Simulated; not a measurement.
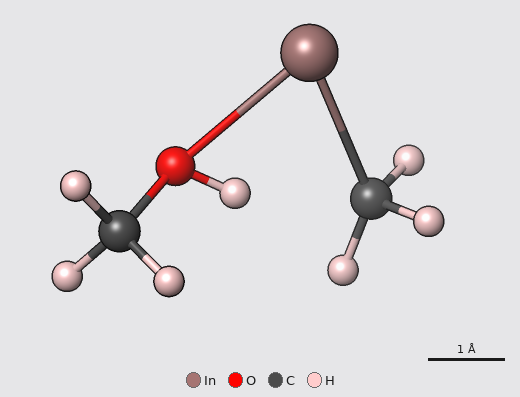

Starting structure of C₂H₇InO (started from a transition state, displaced along its imaginary mode). A ball-and-stick model, seen at a tilt.

Method: RKS PBE0-D4/def2-TZVP.

Input
```yaml
crystal:
  periodic: [false, false, false]
  atoms:
    - {symbol: In, position_ang: [-1.200707, -1.833866, 0.312632]}
    - {symbol: O, position_ang: [0.039337, -0.270236, -1.029381]}
    - {symbol: C, position_ang: [1.443545, -0.146088, -1.141356]}
    - {symbol: H, position_ang: [-0.285076, 0.153884, -0.302558]}
    - {symbol: C, position_ang: [-1.274527, 0.386061, 1.220191]}
    - {symbol: H, position_ang: [1.911570, -0.007948, -0.164747]}
    - {symbol: H, position_ang: [1.690002, 0.702251, -1.783152]}
    - {symbol: H, position_ang: [1.852333, -1.054661, -1.595048]}
    - {symbol: H, position_ang: [-0.861614, 1.395622, 1.023764]}
    - {symbol: H, position_ang: [-2.359347, 0.529584, 1.224850]}
    - {symbol: H, position_ang: [-0.955516, 0.145297, 2.234804]}
basis:
  gaussian: {orbitals: def2-TZVP}
hamiltonian: {xc: pbe0, dispersion: d4}
relax: {f_tol: 0.005, max_steps: 200}
```

Command:
```bash
dft run in.yaml --threads 8 --pin off --events-out ev --progress --plain --max-ram 19148MiB
```

Q: Where does the relaxation end?

A: Over 17 accepted moves (19 points after the start) the energy falls by 47.6 kJ/mol. The largest force component goes from 4.6 to 0.0039 eV/Å. The line search rejected the trial steps at points 3, 13 of the run, counted from 0. The largest move after the best rigid fit is that of H9, 1.12 Å. By element the largest moves are H 1.12 Å, O 0.53 Å, C 0.52 Å, In 0.31 Å. Some distances before and after: In1–O2 2.405 → 2.591 Å, In1–C5 2.399 → 2.264 Å, O2–H4 0.902 → 0.962 Å, C5–H9 1.108 → 1.097 Å. Bond angles that change, for instance: In1–O2–H4 70.8° → 106.3°, In1–C5–H9 139.8° → 111.4°, In1–C5–H10 98.8° → 112.2°. Among other motions, groups turn about In1–C5 by about 60°.

Final geometry:

```xyz
11

In   -1.4141   -1.6229    0.2178
O     0.4085   -0.0382   -0.7196
C     1.6978   -0.2536   -1.2641
H     0.4021    0.7420   -0.1577
C    -1.7529    0.2851    1.3880
H     2.4549   -0.3699   -0.4827
H     1.9881    0.5625   -1.9325
H     1.6460   -1.1772   -1.8397
H    -1.9063    1.1422    0.7200
H    -2.6315    0.2213    2.0377
H    -0.8926    0.5086    2.0328
```

The end point in the same view:

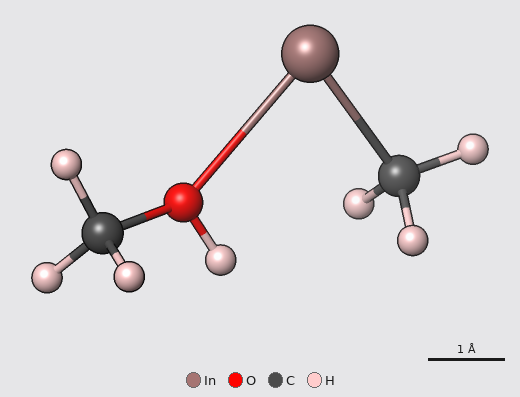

Timing: the PBE0-D4/def2-TZVP run behind this (11 atoms in its input) took 33 s of wall time on 8 threads of Arm Neoverse V1. The host was shared, and the program was a development build.
